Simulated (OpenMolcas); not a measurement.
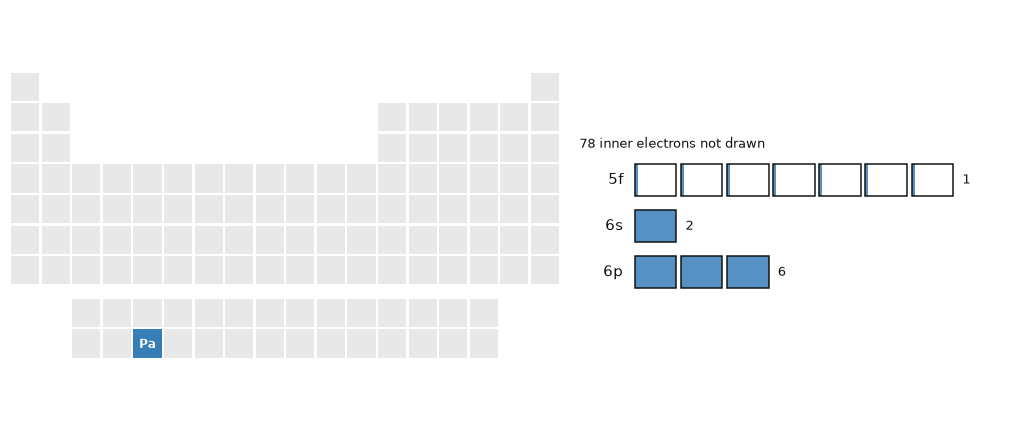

Fig. 1: Left, the place of protactinium in the periodic table; right, the outer shells of the leading configuration of the lowest level: a box for each of the 2l + 1 orbitals, shaded by the share of the shell that is filled, with the electron count at the right.

**Multiconfigurational calculation for Pa⁴⁺ complex**

- system: Pa⁴⁺ with 8 ligands (F; cube, 2.32 Å), neutralised by 8 outer point charges of +0.5 e, whose field is part of the energies.
- method: state-averaged SS-CASPT2, IPEA shift 0.25, imaginary shift 0.1 hartree, closed shells 6s 6p of the metal and the valence shells of the ligands correlated, active space 1 electron in the shell 5f, basis ANO-RCC-VDZP on the metal and ANO-RCC-VDZP on the ligands, DKH2 scalar Hamiltonian, spin-orbit coupling by RASSI with atomic mean-field integrals (OpenMolcas)

## Summary

```tsv
quantity	value
outcome	converged
energy of the lowest spin-free term	−27977.88093 hartree
energy of the lowest spin-orbit level	−27977.89555 hartree
CASPT2 correlation energy	−1.9781 hartree
largest spread among components of a term	2.6 cm⁻¹
lowest reference weight	0.659
hardware	1 thread of Arm Neoverse V2, 24 GiB of memory available, shared host
wall time	54 s
peak memory	1.3 GiB
```

## Notes

To bear in mind: covalent bonds, ligand orbitals missing from the active space; distances are set from ionic radii, not optimised.

## The input
```
&GATEWAY
Coord
9

Pa 0.0 0.0 0.0
F 1.339453 1.339453 1.339453
F 1.339453 1.339453 -1.339453
F 1.339453 -1.339453 1.339453
F 1.339453 -1.339453 -1.339453
F -1.339453 1.339453 1.339453
F -1.339453 1.339453 -1.339453
F -1.339453 -1.339453 1.339453
F -1.339453 -1.339453 -1.339453
Basis=Pa.ANO-RCC-VDZP,F.ANO-RCC-VDZP
Group=XYZ
NoMove
AngMom=0.0 0.0 0.0
AMFI
RICD
XField
4 Angstrom 0
2.956034 2.956034 2.956034 0.500000
2.956034 2.956034 -2.956034 0.500000
2.956034 -2.956034 2.956034 0.500000
2.956034 -2.956034 -2.956034 0.500000
&SEWARD
&RASSCF
FileOrb=start.orb
Symmetry=2
Spin=2
nActEl=1 0 0
Inactive=41 42
Ras2=0 7
CIRoot=7 7 1
SDav=7
CIMx=300
Iter=150 100
PrWF=0.3
OrbListing=Nothing
MaxOrb=0
LevShft=1.0
>>> COPY $Project.JobIph JOB001
&RASSI
NrOfJobIphs=1 7
1 2 3 4 5 6 7
IphNames
JOB001
EJob
SpinOrbit
DIPRint=1.0
SOCoupling=1000.0
Subsets=2
Property=9
'ANGMOM' 1 'ANGMOM' 2 'ANGMOM' 3 'MLTPL  1' 1 'MLTPL  1' 2 'MLTPL  1' 3
'AMFI' 1 'AMFI' 2 'AMFI' 3
SOProperty=3
'ANGMOM' 1 'ANGMOM' 2 'ANGMOM' 3
>>> COPY JOB001 $Project.JobIph
&CASPT2
Multistate=7 1 2 3 4 5 6 7
NoMult
Frozen=24 23
IPEA=0.25
Imaginary=0.1
MaxIter=60
WThr=0.0 0.3 0.05
PrWF=0.5
NoMix
```

The file start.orb holds starting orbitals from an earlier step. A driver script formed the levels outside the program, from RASSI's spin-orbit matrix and the CASPT2 energies (for multi-state variants, the effective Hamiltonian), averaged over the components of each term or state. The log and the time are those of the CASPT2 step.

Command:
```bash
OMP_NUM_THREADS=1 MOLCAS_MEM=2457 MOLCAS_PROJECT=a pymolcas a.inp > a.log  # once for each step of the input, in one work folder
```

## Log (extracts)
```
--- CASPT2 ---
Orbital specifications:
      -----------------------

      Symmetry species                           1   2
                                                ag  au
      Frozen orbitals                           24  23
      Inactive orbitals                         17  19
      Active orbitals                            0   7
      Secondary orbitals                        57  49
      Deleted orbitals                           0   0
      Number of basis functions                 98  98
Type of calculation                        SS-CASPT2
      Fock operator                              state-specific
      IPEA shift                                 0.25
      Real shift                                 0.00
      Imaginary shift                            0.10
      The input orbitals will be transformed to quasi-canonical
Reference energy:      -27975.9028552662
      E2 (Non-variational):      -1.9764620226
      Shift correction:          -0.0016152172
      E2 (Variational):          -1.9780772398
      Total energy:          -27977.8809325060
      Residual norm:              0.0000006094
      Reference weight:           0.65945
      Contributions to the CASPT2 correlation energy
      Active & Virtual Only:          0.0000000001
      One Inactive Excited:          -0.0443618205
      Two Inactive Excited:          -1.9321002022
Reference energy:      -27975.9028552661
      E2 (Non-variational):      -1.9764517698
      Shift correction:          -0.0016137267
      E2 (Variational):          -1.9780654965
      Total energy:          -27977.8809207626
      Residual norm:              0.0000005756
      Reference weight:           0.65947
      Contributions to the CASPT2 correlation energy
      Active & Virtual Only:          0.0000000001
      One Inactive Excited:          -0.0442888554
      Two Inactive Excited:          -1.9321629145
::    CASPT2 Root  1     Total energy: -27977.88093251
::    CASPT2 Root  2     Total energy: -27977.88092076
::    CASPT2 Root  3     Total energy: -27977.88092854
::    CASPT2 Root  4     Total energy: -27977.87940376
::    CASPT2 Root  5     Total energy: -27977.87940333
::    CASPT2 Root  6     Total energy: -27977.87940514
::    CASPT2 Root  7     Total energy: -27977.84978516
```

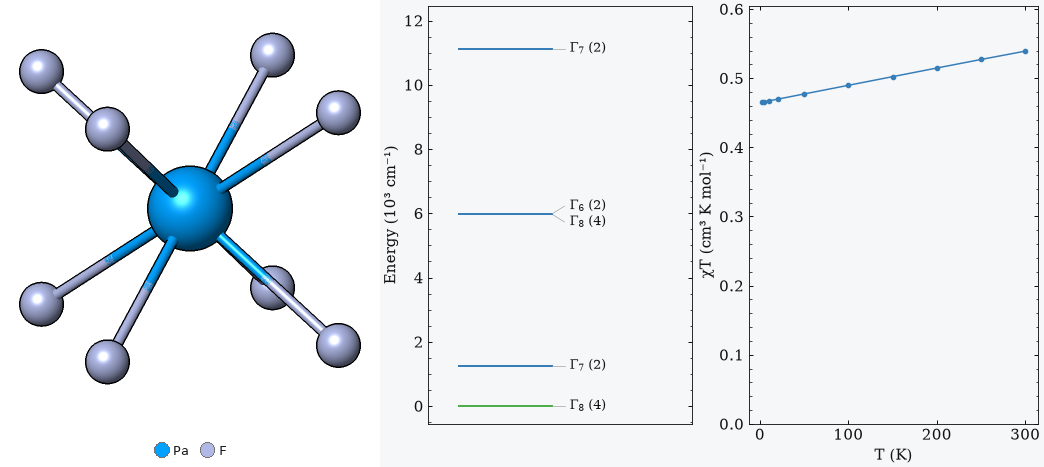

Fig. 2: Pa⁴⁺ (5f) with 8 ligands, F⁻, at 2.32 Å (arrangement: cube, Oh), neutralised by outer point charges of +0.5 e, and its levels and susceptibility. Labels give the representation in O, Td, D4 or D3 as the site allows (double group for half-integer spin) where it could be assigned and, in brackets, the degeneracy; spin-free states, where drawn, share the zero of the spin-orbit levels. Powder susceptibility by Van Vleck's formula. The ground level is Γ₈, 4-fold degenerate, 100 % from states of spin multiplicity 2, effective J = 2.51, with |mJ| = 1/2 the largest share (50 %). The next level lies at 1,250 cm⁻¹ (Γ₇). The lowest J multiplet spreads over 1,250 cm⁻¹. χT is 0.465 cm³ K mol⁻¹ at 2 K and 0.539 at 300 K, an effective moment of 2.08 μB.
